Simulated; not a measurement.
**ZrTa3Be: one candidate structure**

Aim: relax ZrTa3Be from this start, tetragonal perovskite type (P4mm, No. 99), and see where it ends.

Method: DFT PBE, scalar-relativistic, plane waves, PAW.

**1. Starting point**

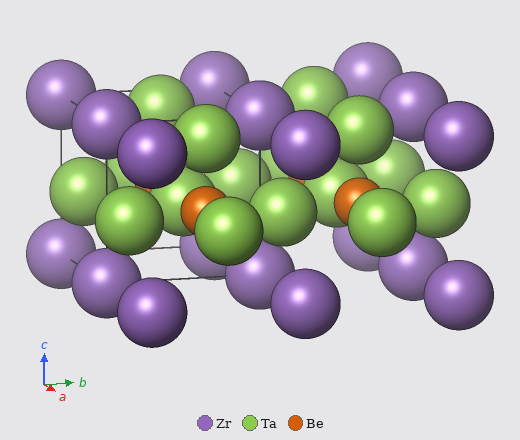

Start, viewed slightly off an axis; zirconium purple, tantalum green, beryllium orange. 2×2×1 cells are drawn. Atoms on the faces are drawn again on the opposite ones.

Coordinates:

```xyz
5
Lattice="3.9727 0.0000 0.0000 0.0000 3.9727 0.0000 0.0000 0.0000 4.0225" Properties=species:S:1:pos:R:3 pbc="T T T"
Zr    0.0000    0.0000    0.0000
Ta    1.9864    1.9864    3.9220
Ta    0.0000    1.9864    1.9509
Ta    1.9864    0.0000    1.9509
Be    1.9864    1.9864    2.0716
```

**2. A first look at the start**

File input.yaml:

```yaml
crystal:
  lattice:
    - [3.9727329155, 0.0, 0.0]
    - [0.0, 3.9727329155, 0.0]
    - [0.0, 0.0, 4.022516536]
  atoms:
    - { symbol: Zr, position: [0.0, 0.0, 0.0] }
    - { symbol: Ta, position: [0.5, 0.5, 0.975] }
    - { symbol: Ta, position: [0.0, 0.5, 0.485] }
    - { symbol: Ta, position: [0.5, 0.0, 0.485] }
    - { symbol: Be, position: [0.5, 0.5, 0.515] }
basis:
  ecutwfc: 420
kpoints:
  mp_grid: { grid: [4, 4, 4] }
hamiltonian:
  xc: pbe
scf:
  occupations: { method: gaussian, width: 0.1 }
  lower_state_search: "off"
output:
  forces: true
  stress: true
  eigenvalues: true
```

Run with:

```
> dft run input.yaml --threads 1 --pin off --max-ram 2560MiB --backend cpu --events-out ev --progress --plain --runs-dir out
```

What it wrote (excerpt; [...] marks lines left out):

```text
[...]
SCF converged after 7 iterations
Free energy (F): -34063.442942 eV
[...]
E sigma→0 (E₀):  -34063.429012 eV
Entropy (-TS):   -0.027859 eV (-5.572 meV/atom)
Fermi energy:    22.531625 eV
[...]
--- Forces (eV/Å), atoms counted from 1 ---
  atom   1  Zr    -0.00000000     0.00000000    -0.94831488
  atom   2  Ta    -0.00000000     0.00000000     6.19688579
  atom   3  Ta     0.00000000     0.00000000    -0.27780530
  atom   4  Ta     0.00000000     0.00000000    -0.27780530
  atom   5  Be     0.00000000     0.00000000    -4.69297153
[...]
--- Stress (GPa, compression-positive) ---
      102.132347       0.000000       0.000000
        0.000000     102.132347       0.000000
        0.000000       0.000000     104.481565
  P = ⅓ Tr σ = 102.9154 GPa (1029.154 kbar)
--- Band table (eV; the first three rows and the last of 18) ---
[...]
```

Wall time 3.3 s (1 thread of Arm Neoverse V2, shared host); peak memory 0.31 GiB.

Read-out: pressure 102.9 GPa, largest force 6.20 eV/Å, gap on this mesh none (metal). Stress or forces are large, so a loose relaxation on a coarse mesh comes first.

**3. Rough relaxation on the coarse mesh**

Edit input.yaml of step 2 so:

```diff
@@ -24 +24,6 @@
   eigenvalues: true
+relax:
+  adjacent_minimum: "off"
+  f_tol: 0.04
+  max_steps: 70
+  cell: { stress_tol: 0.4 }
```

Run with:

```
> dft run input.yaml --threads 1 --pin off --max-ram 2560MiB --backend cpu --events-out ev --progress --plain --runs-dir out
```

What it wrote:

```text
Warning: RAYON_NUM_THREADS=1 ignored (pool sized by the plan → 1); use --threads N
Engine: dft, aarch64-unknown-linux-gnu
Pseudopotentials: kind: paw
Pseudopotential: Zr, paw, valence charge 12, recommended cutoff 420 eV (normal), Zr.paw
Pseudopotential: Ta, paw, valence charge 13, recommended cutoff 420 eV (normal), Ta.paw
Pseudopotential: Be, paw, valence charge 2, recommended cutoff 420 eV (normal), Be.paw
Functional definition: PBE
  parameter kappa = 0.804
  parameter beta = 0.06672455060314922
  exchange = pbe_x(kappa = kappa, mu = beta*pi^2/3)
  correlation = pbe_c(beta = beta)
Crystal: 5 atoms, lattice volume = 63.486 Å³
Basis set: ecut = 420 eV, 1237 PW (Γ), exchange–correlation on 54×54×54 points (8 copies of the dense FFT grid, shifted against one another)
Bands: 32, of which v1, the nominal top of the filled ones, is band 27 counted from 1 (26 counted from 0)
Symmetry: 8 space group operations
Space group: P4mm (ITA 99), of the structure as read, at distance tolerance 4.0e-5 Å
k-points: 18 of 64 (time reversal used)
Non-local potential: Zr, projectors of the file, l = 0: 3, l = 1: 2, l = 2: 2, l = 3: 2
Non-local potential: Ta, projectors of the file, l = 0: 3, l = 1: 2, l = 2: 2, l = 3: 1
Non-local potential: Be, projectors of the file, l = 0: 2, l = 1: 2, l = 2: 1
PAW form: soft (Blöchl's): semilocal exchange-correlation on the pseudo side does not see the compensation charge
PAW one-centre angular grid: Zr, 590 points (default); XC on 64 Gauss nodes
PAW one-centre angular grid: Ta, 590 points (default); XC on 64 Gauss nodes
PAW one-centre angular grid: Be, 110 points (default); XC on 64 Gauss nodes
Initial density: superposition of atomic densities (neutral atoms: chi_scale 0, normalization atom), corrected by the library's trained network
Initial wavefunctions: pseudopotential atomic-orbital guess
Functional: x = pbe(κ = 0.804, μ = 0.2195149727645171), c = pbe(β = 0.06672455060314922)
SCF iter   1: F=—  HF=-34063.458378 eV  |F-HF|=—  |Δ(HF+E_count)|=         —  Δρ=1.17e-2  dr2=8.44e-2  ethr=1.77e-3  ⟨swp⟩=5.6  Hψ=2431  notcnv=0
preconditioner: auto → Kerker (q_TF=auto, 2.647 Å⁻¹)  [metal: Δε(μ)=0.038 eV  Ē_g=4.479 eV  σ=0.100 eV  W_gap=0.21  n_scr=18 (ndim 8)  ℏωp=21.4 eV  f_vac=0.000  D(μ)=5.32/eV (n_scr^D=80)]
SCF iter   2: F=—  HF=-34063.446646 eV  |F-HF|=—  |Δ(HF+E_count)|=   1.17e-2  Δρ=6.24e-3  dr2=1.57e-2  ethr=1.59e-4  ⟨swp⟩=1.3  Hψ=726  notcnv=0  defer=2
SCF iter   3: F=—  HF=-34063.443127 eV  |F-HF|=—  |Δ(HF+E_count)|=   3.52e-3  Δρ=1.41e-3  dr2=7.56e-4  ethr=2.96e-5  ⟨swp⟩=2.1  Hψ=701  notcnv=0  defer=2
SCF iter   4: F=—  HF=-34063.442989 eV  |F-HF|=—  |Δ(HF+E_count)|=   1.38e-4  Δρ=1.82e-4  dr2=1.42e-5  ethr=1.43e-6  ⟨swp⟩=2.1  Hψ=730  notcnv=0  defer=2
SCF iter   5: F=—  HF=-34063.442942 eV  |F-HF|=—  |Δ(HF+E_count)|=   4.73e-5  Δρ=3.59e-5  dr2=1.06e-6  ethr=2.67e-8  ⟨swp⟩=2.3  Hψ=859  notcnv=0  defer=2
SCF iter   6: F=—  HF=-34063.442942 eV  |F-HF|=—  |Δ(HF+E_count)|=   8.80e-8  Δρ=1.48e-5  dr2=2.82e-7  ethr=1.89e-10  ⟨swp⟩=8.7  Hψ=2594  notcnv=0
SCF iter   7: F=-34063.442942 eV  HF=-34063.442942 eV  |F-HF|=1.12e-9  |Δ(HF+E_count)|=   4.12e-8  Δρ=2.43e-6  dr2=3.34e-9  ethr=1.89e-10  ⟨swp⟩=4.0  Hψ=1798  notcnv=0
SCF 1 converged in 7 iterations: F = -34063.442942 eV  dr2 = 3.34e-9
relax step   1: F+E_penalty+E_count = -34063.44294199 eV  Δ(F+E_penalty+E_count) = +0.000e0 eV  max|allowed force component| = 6.197e0 eV/Å  Δτ_max = 0.0000 Å  P = +102.915 GPa  Ω = 63.486 Å³  (7 SCF iters, dr2 threshold 1.00e-7 eV, accepted)
Crystal: 5 atoms, lattice volume = 73.081 Å³
Basis set: ecut = 420 eV, 1383 PW (Γ), exchange–correlation on 54×54×54 points (8 copies of the dense FFT grid, shifted against one another)
Initial density: handed on by an earlier stage of this run
Initial wavefunctions: those handed on with the density
iter 1 solved again at ethr=1.26e-3 eV; its pass at ethr=3.10e-3 eV (dr2=6.70e-1 eV) is discarded
SCF iter   1: F=—  HF=-34068.284161 eV  |F-HF|=—  |Δ(HF+E_count)|=         —  Δρ=1.84e-2  dr2=6.67e-1  ethr=1.26e-3  ⟨swp⟩=1.0  Hψ=3413  notcnv=0
preconditioner: auto → Kerker (q_TF=auto, 2.586 Å⁻¹)  [metal: Δε(μ)=0.022 eV  Ē_g=3.963 eV  σ=0.100 eV  W_gap=0.12  n_scr=18 (ndim 8)  ℏωp=19.9 eV  f_vac=0.000  D(μ)=10.79/eV (n_scr^D=170)]
SCF iter   2: F=—  HF=-34068.198551 eV  |F-HF|=—  |Δ(HF+E_count)|=   8.56e-2  Δρ=9.71e-3  dr2=1.74e-1  ethr=1.26e-3  ⟨swp⟩=1.6  Hψ=597  notcnv=0
SCF iter   3: F=—  HF=-34068.164109 eV  |F-HF|=—  |Δ(HF+E_count)|=   3.44e-2  Δρ=1.18e-3  dr2=1.70e-3  ethr=3.28e-4  ⟨swp⟩=2.0  Hψ=739  notcnv=0
SCF iter   4: F=—  HF=-34068.163675 eV  |F-HF|=—  |Δ(HF+E_count)|=   4.34e-4  Δρ=2.26e-4  dr2=5.08e-5  ethr=3.20e-6  ⟨swp⟩=2.0  Hψ=898  notcnv=0  defer=1
SCF iter   5: F=—  HF=-34068.163694 eV  |F-HF|=—  |Δ(HF+E_count)|=   1.92e-5  Δρ=4.30e-5  dr2=1.06e-6  ethr=9.58e-8  ⟨swp⟩=2.0  Hψ=726  notcnv=0  defer=1
SCF iter   6: F=-34068.163694 eV  HF=-34068.163694 eV  |F-HF|=1.59e-8  |Δ(HF+E_count)|=   1.54e-7  Δρ=6.42e-6  dr2=3.36e-8  ethr=9.43e-10  ⟨swp⟩=6.8  Hψ=2262  notcnv=0
SCF 2 converged in 6 iterations: F = -34068.163694 eV  dr2 = 3.36e-8
relax step   2: F+E_penalty+E_count = -34068.16369368 eV  Δ(F+E_penalty+E_count) = -4.721e0 eV  max|allowed force component| = 3.125e0 eV/Å  Δτ_max = 0.0374 Å  P = +51.777 GPa  Ω = 73.081 Å³  energy of the carried Pulay correction = -4.566e-3 eV  (6 SCF iters, dr2 threshold 5.00e-7 eV, accepted)
Crystal: 5 atoms, lattice volume = 83.301 Å³
Basis set: ecut = 420 eV, 1631 PW (Γ), exchange–correlation on 54×54×54 points (8 copies of the dense FFT grid, shifted against one another)
iter 1 solved again at ethr=1.17e-3 eV; its pass at ethr=3.10e-3 eV (dr2=6.21e-1 eV) is discarded
SCF iter   1: F=—  HF=-34070.548838 eV  |F-HF|=—  |Δ(HF+E_count)|=         —  Δρ=1.53e-2  dr2=6.19e-1  ethr=1.17e-3  ⟨swp⟩=1.0  Hψ=3481  notcnv=0
preconditioner: auto → Kerker (q_TF=auto, 2.530 Å⁻¹)  [metal: Δε(μ)=0.112 eV  Ē_g=3.598 eV  σ=0.100 eV  W_gap=0.48  n_scr=26 (ndim 8)  ℏωp=18.6 eV  f_vac=0.000  D(μ)=6.59/eV (n_scr^D=80)]
SCF iter   2: F=—  HF=-34070.454813 eV  |F-HF|=—  |Δ(HF+E_count)|=   9.40e-2  Δρ=7.45e-3  dr2=1.09e-1  ethr=1.17e-3  ⟨swp⟩=2.2  Hψ=831  notcnv=0  defer=2
SCF iter   3: F=—  HF=-34070.425887 eV  |F-HF|=—  |Δ(HF+E_count)|=   2.89e-2  Δρ=2.21e-3  dr2=1.02e-2  ethr=2.06e-4  ⟨swp⟩=2.0  Hψ=746  notcnv=0  defer=2
SCF iter   4: F=—  HF=-34070.423483 eV  |F-HF|=—  |Δ(HF+E_count)|=   2.40e-3  Δρ=4.36e-4  dr2=1.31e-4  ethr=1.92e-5  ⟨swp⟩=2.0  Hψ=807  notcnv=0  defer=2
SCF iter   5: F=—  HF=-34070.423440 eV  |F-HF|=—  |Δ(HF+E_count)|=   4.37e-5  Δρ=1.03e-4  dr2=1.99e-5  ethr=2.46e-7  ⟨swp⟩=2.0  Hψ=754  notcnv=0  defer=2
SCF iter   6: F=—  HF=-34070.423437 eV  |F-HF|=—  |Δ(HF+E_count)|=   2.45e-6  Δρ=3.92e-5  dr2=2.07e-6  ethr=3.75e-8  ⟨swp⟩=2.0  Hψ=739  notcnv=0  defer=2
SCF iter   7: F=-34070.423437 eV  HF=-34070.423437 eV  |F-HF|=9.16e-8  |Δ(HF+E_count)|=   2.86e-7  Δρ=8.94e-6  dr2=1.25e-7  ethr=9.43e-10  ⟨swp⟩=6.7  Hψ=2243  notcnv=0
SCF 3 converged in 7 iterations: F = -34070.423437 eV  dr2 = 1.25e-7
relax step   3: F+E_penalty+E_count = -34070.42343686 eV  Δ(F+E_penalty+E_count) = -2.260e0 eV  max|allowed force component| = 1.294e0 eV/Å  Δτ_max = 0.0352 Å  P = +18.225 GPa  Ω = 83.301 Å³  energy of the carried Pulay correction = -8.779e-3 eV  (7 SCF iters, dr2 threshold 5.00e-7 eV, accepted)
[... from here on, the SCF cycles and remarks between the steps are left out ...]
relax step   4: F+E_penalty+E_count = -34070.91846125 eV  Δ(F+E_penalty+E_count) = -4.950e-1 eV  max|allowed force component| = 3.882e-1 eV/Å  Δτ_max = 0.0566 Å  P = +3.389 GPa  Ω = 90.075 Å³  energy of the carried Pulay correction = -1.127e-2 eV  (7 SCF iters, dr2 threshold 5.00e-7 eV, accepted)
relax step   5: F+E_penalty+E_count = -34071.08106920 eV  Δ(F+E_penalty+E_count) = -1.626e-1 eV  max|allowed force component| = 8.562e-1 eV/Å  Δτ_max = 0.1221 Å  P = +0.145 GPa  Ω = 92.224 Å³  energy of the carried Pulay correction = -1.201e-2 eV  (7 SCF iters, dr2 threshold 5.00e-7 eV, accepted)
relax step   6: F+E_penalty+E_count = -34071.14170515 eV  Δ(F+E_penalty+E_count) = -6.064e-2 eV  max|allowed force component| = 1.504e0 eV/Å  Δτ_max = 0.1961 Å  P = +0.462 GPa  Ω = 93.671 Å³  energy of the carried Pulay correction = -1.251e-2 eV  (8 SCF iters, dr2 threshold 5.00e-7 eV, accepted)
relax step   7: F+E_penalty+E_count = -34071.24131368 eV  Δ(F+E_penalty+E_count) = -9.961e-2 eV  max|allowed force component| = 8.017e-1 eV/Å  Δτ_max = 0.0252 Å  P = +0.187 GPa  Ω = 93.354 Å³  energy of the carried Pulay correction = -1.240e-2 eV  (6 SCF iters, dr2 threshold 5.00e-7 eV, accepted)
relax step   8: F+E_penalty+E_count = -34071.29237530 eV  Δ(F+E_penalty+E_count) = -5.106e-2 eV  max|allowed force component| = 1.548e-1 eV/Å  Δτ_max = 0.0412 Å  P = -0.056 GPa  Ω = 92.789 Å³  energy of the carried Pulay correction = -1.221e-2 eV  (7 SCF iters, dr2 threshold 5.00e-7 eV, accepted)
relax step   9: F+E_penalty+E_count = -34071.29894562 eV  Δ(F+E_penalty+E_count) = -6.570e-3 eV  max|allowed force component| = 5.184e-2 eV/Å  Δτ_max = 0.0242 Å  P = -0.174 GPa  Ω = 92.755 Å³  energy of the carried Pulay correction = -1.220e-2 eV  (6 SCF iters, dr2 threshold 5.00e-7 eV, accepted)
relax step  10: F+E_penalty+E_count = -34071.29968054 eV  Δ(F+E_penalty+E_count) = -7.349e-4 eV  max|allowed force component| = 2.594e-2 eV/Å  Δτ_max = 0.0109 Å  P = +0.237 GPa  Ω = 92.466 Å³  energy of the carried Pulay correction = -1.210e-2 eV  (6 SCF iters, dr2 threshold 1.68e-7 eV, accepted)
relax step  11: F+E_penalty+E_count = -34071.33494971 eV  Δ(F+E_penalty+E_count) = -3.527e-2 eV  max|allowed force component| = 2.359e-2 eV/Å  Δτ_max = 0.0000 Å  P = +0.515 GPa  Ω = 92.466 Å³  stress off target by 7.54e-1 GPa  SCF on the basis re-selected at this cell (its energy is not comparable with the rows above)  (6 SCF iters)
relax step  12: F+E_penalty+E_count = -34071.33628491 eV  Δ(F+E_penalty+E_count) = -1.335e-3 eV  max|allowed force component| = 3.451e-2 eV/Å  Δτ_max = 0.0147 Å  P = -0.227 GPa  Ω = 92.943 Å³  energy of the carried Pulay correction = -1.200e-4 eV  (5 SCF iters, dr2 threshold 5.00e-7 eV, accepted)
iter 1 solved again at ethr=2.36e-7 eV; its pass at ethr=3.10e-3 eV (dr2=1.25e-4 eV) is discarded
SCF iter   1: F=—  HF=-34071.336243 eV  |F-HF|=—  |Δ(HF+E_count)|=         —  Δρ=1.35e-4  dr2=4.92e-7  ethr=2.36e-7  ⟨swp⟩=3.0  Hψ=3958  notcnv=0
preconditioner: auto → Kerker (q_TF=auto, 2.484 Å⁻¹)  [metal: Δε(μ)=0.024 eV  Ē_g=3.519 eV  σ=0.100 eV  W_gap=0.13  n_scr=26 (ndim 8)  ℏωp=17.7 eV  f_vac=0.000  D(μ)=5.12/eV (n_scr^D=40)]
SCF iter   2: F=—  HF=-34071.336400 eV  |F-HF|=—  |Δ(HF+E_count)|=   1.57e-4  Δρ=6.86e-5  dr2=1.59e-7  ethr=9.28e-10  ⟨swp⟩=2.0  Hψ=873  notcnv=0
SCF iter   3: F=—  HF=-34071.336411 eV  |F-HF|=—  |Δ(HF+E_count)|=   1.16e-5  Δρ=2.06e-6  dr2=7.87e-9  ethr=3.01e-10  ⟨swp⟩=2.2  Hψ=680  notcnv=0
SCF iter   4: F=-34071.336411 eV  HF=-34071.336411 eV  |F-HF|=3.01e-9  |Δ(HF+E_count)|=   4.87e-9  Δρ=1.60e-6  dr2=1.69e-9  ethr=6.04e-12  ⟨swp⟩=4.7  Hψ=1919  notcnv=0
SCF 13 converged in 4 iterations: F = -34071.336411 eV  dr2 = 1.69e-9
relax step  13: F+E_penalty+E_count = -34071.33641133 eV  Δ(F+E_penalty+E_count) = -1.264e-4 eV  max|allowed force component| = 3.473e-2 eV/Å  Δτ_max = 0.0000 Å  P = -0.226 GPa  Ω = 92.943 Å³  stress off target by 2.35e-1 GPa  SCF on the basis re-selected at this cell (its energy is not comparable with the rows above)  (4 SCF iters)
basis re-selected at this cell: Δ(F+E_penalty+E_count) = -1.264e-4 eV, ΔP = +0.001 GPa vs the last step (what re-selecting the basis moved, of the pressure what is left beyond the Pulay correction that the steps carried, after the strain that the cell walked since its last selection, with what the two solves' SCF thresholds leave and, on support functions, any second-order correction that the steps lacked; it is no measure of the basis error at this ecutwfc). This SCF's stress stands 2.35e-1 GPa from its target on what of the cell is left free (relax.cell.stress_tol is 4.00e-1 GPa) and its largest allowed force component is 3.47e-2 eV/Å (relax.f_tol is 4.00e-2 eV/Å): within both
SCF converged after 4 iterations
Free energy (F): -34071.336411 eV
Harris-Foulkes:  -34071.336411 eV  (|F-HF|=3.01e-9)
Internal energy: -34071.310809 eV  (E = F + TS)
E sigma→0 (E₀):  -34071.323610 eV
Entropy (-TS):   -0.025603 eV (-5.121 meV/atom)
Fermi energy:    14.977911 eV
--- Per-component energies (eV) ---
  E_band       = -540.034225
  E_kinetic    = 1445.028902
  E_local      = -2788.313974  (includes V_loc(G=0)·N_el)
  E_nonlocal   = 128.652449
  E_hartree    = 957.004816
  E_xc         = -833.915649
  E_vxc        = -819.875709  (∫ρ·V_xc dr)
  E_paw        = -28202.781310  (= ΣΔE_a)
  E_vpaw       = -419.536142  (= ΣTr[D̂ρ^β])
  E_aug_tail   = 0.000466  (compensation charges beyond the density's cutoff)
  E_ewald      = -4776.986507
  E_smearing   = -0.025603  (= −TS)
  E_closure    = 0.000000  (closes the sum)
  Σ components = -34071.336411   (vs F -34071.336411, Δ=0.00e0)
--- Forces (eV/Å), atoms counted from 1 ---
  atom   1  Zr     0.00000000     0.00000000     0.00829122
  atom   2  Ta    -0.00000000    -0.00000000     0.03472657
  atom   3  Ta     0.00000000    -0.00000000    -0.01845308
  atom   4  Ta    -0.00000000     0.00000000    -0.01845308
  atom   5  Be     0.00000000    -0.00000000    -0.00610824
  max |Σ_I F_I| component: 3.39e-6 eV/Å
--- Stress (GPa, compression-positive) ---
       -0.234534       0.000000      -0.000000
        0.000000      -0.234534      -0.000000
       -0.000000      -0.000000      -0.208644
  P = ⅓ Tr σ = -0.2259 GPa (-2.259 kbar)
--- Band table (eV; the first three rows and the last of 18) ---
  k-point 0: bands = ["-52.7414", "-52.6771", "-52.6208", "-34.1460", "-19.5521", "-19.5521", "-19.5246", "-19.2117", "-19.1589", "-19.1589", "-19.0428", "-18.8693", "-18.8693", "-12.1424", "-12.1424", "-12.0940", "7.1389", "10.4867", "11.4611", "11.6686", "12.1916", "12.1916", "12.2188", "14.0409", "15.3049", "15.3198", "15.3198", "16.0780", "16.0780", "17.5553", "17.6907", "18.4344"]
  k-point 1: bands = ["-52.7410", "-52.6771", "-52.6213", "-34.1460", "-19.5464", "-19.5464", "-19.5061", "-19.2125", "-19.1598", "-19.1598", "-19.0604", "-18.8743", "-18.8743", "-12.1441", "-12.1441", "-12.1025", "7.5928", "10.5179", "11.4020", "12.0745", "12.3955", "12.5492", "12.5492", "13.2982", "14.8728", "15.0542", "15.0542", "15.6641", "15.6641", "16.8298", "16.9220", "17.6079"]
  k-point 2: bands = ["-52.7406", "-52.6771", "-52.6217", "-34.1461", "-19.5406", "-19.5406", "-19.4861", "-19.2134", "-19.1609", "-19.1609", "-19.0795", "-18.8793", "-18.8793", "-12.1458", "-12.1458", "-12.1110", "8.3413", "9.9946", "11.3612", "12.6314", "12.6619", "13.1172", "13.3557", "13.3557", "13.8333", "13.8333", "14.4162", "15.7318", "16.0063", "16.3648", "16.3648", "17.0073"]
  k-point 17: bands = ["-52.6971", "-52.6971", "-52.6453", "-34.1447", "-19.7447", "-19.4938", "-19.4938", "-19.4592", "-19.0185", "-18.9501", "-18.9361", "-18.9356", "-18.9356", "-12.1565", "-12.1565", "-12.0943", "10.2543", "10.2543", "10.3012", "11.6119", "12.8413", "14.1735", "14.1735", "14.4842", "14.6799", "14.7982", "14.7982", "14.9917", "15.8079", "15.8079", "15.9460", "16.1578"]
--- Relaxed structure (11 steps of the walk, 11 accepted, 2 SCFs on fresh bases) ---
  F+E_penalty+E_count = -34071.33641133 eV   max|allowed force component| = 3.473e-2 eV/Å   (the final SCF, on the basis selected at the relaxed cell)
  cell:  # Å, volume = 92.9429 Å³
    - [4.349843511702429, -9.589758420696762e-35, 3.682467233547556e-32]
    - [-9.589758420696762e-35, 4.349843511702429, 0.0]
    - [3.7286134394863825e-32, 0.0, 4.912119308949685]
  atoms:
    - { symbol: Zr, position: [-3.6662029676352846e-34, 0.0, -0.06940414592167007] }
    - { symbol: Ta, position: [0.5, 0.5, 1.072033658797959] }
    - { symbol: Ta, position: [-1.874005401225143e-33, 0.5, 0.42782488139413855] }
    - { symbol: Ta, position: [0.5, -2.6727647100921956e-51, 0.42782488139413855] }
    - { symbol: Be, position: [0.5, 0.5, 0.601720724335434] }
```

Run time: 50 s. Hardware: 1 thread of Arm Neoverse V2, shared host; peak memory 0.35 GiB.

Step by step:

| step | E - E(step 1) (eV/cell) | largest force component (eV/Å) | pressure (GPa) | volume (Å³) |
| --- | --- | --- | --- | --- |
| 1 | 0.0000 | 6.1969 | 102.92 | 63.49 |
| 2 | -4.7208 | 3.1254 | 51.78 | 73.08 |
| 3 | -6.9805 | 1.2938 | 18.22 | 83.30 |
| 4 | -7.4755 | 0.3882 | 3.39 | 90.08 |
| 5 | -7.6381 | 0.8562 | 0.14 | 92.22 |
| 6 | -7.6988 | 1.5042 | 0.46 | 93.67 |
| 7 | -7.7984 | 0.8017 | 0.19 | 93.35 |
| 8 | -7.8494 | 0.1548 | -0.06 | 92.79 |
| 9 | -7.8560 | 0.0518 | -0.17 | 92.75 |
| 10 | -7.8567 | 0.0259 | 0.24 | 92.47 |
| 11 | -7.8920 | 0.0236 | 0.52 | 92.47 |
| 12 | -7.8933 | 0.0345 | -0.23 | 92.94 |
| 13 | -7.8935 | 0.0347 | -0.23 | 92.94 |

Step 1 is the start. Steps 11, 13 each repeat the geometry before them on a plane-wave basis chosen anew, so the energy can jump there without any move.

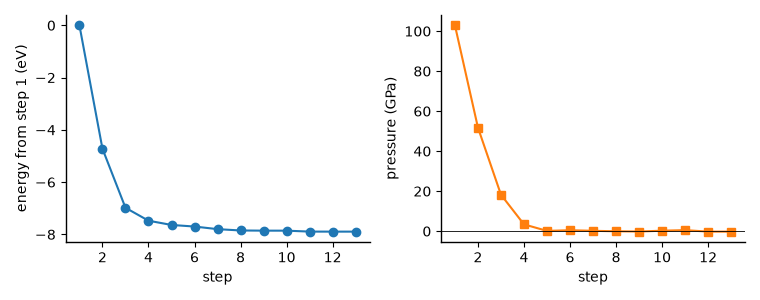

Energy and pressure along the relaxation.

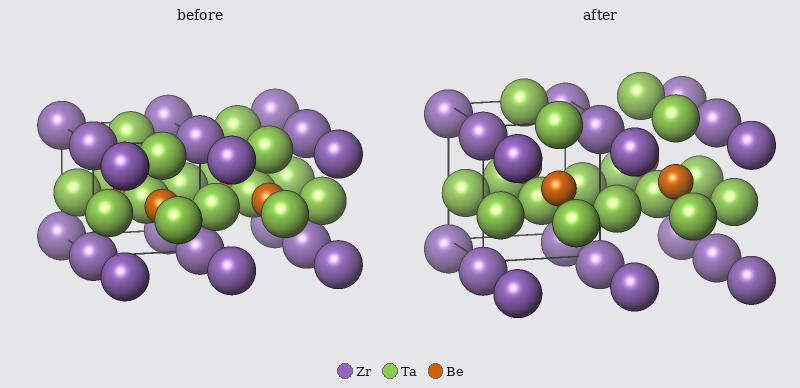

Before and after, at one scale.

|  | before | after | change |
| --- | --- | --- | --- |
| a (Å) | 3.973 | 4.350 | +9.5 % |
| b (Å) | 3.973 | 4.350 | +9.5 % |
| c (Å) | 4.023 | 4.912 | +22.1 % |
| volume (Å³/atom) | 12.70 | 18.59 | +46.4 % |
| shortest distance (Å) | 1.850 | 2.310 | +24.9 % |
| space group (0.01 Å) | P4mm | P4mm | same |

Forces and stress were held to the start's 8 operations: a distortion of lower symmetry was not tested.

[end of part 1 of 2]
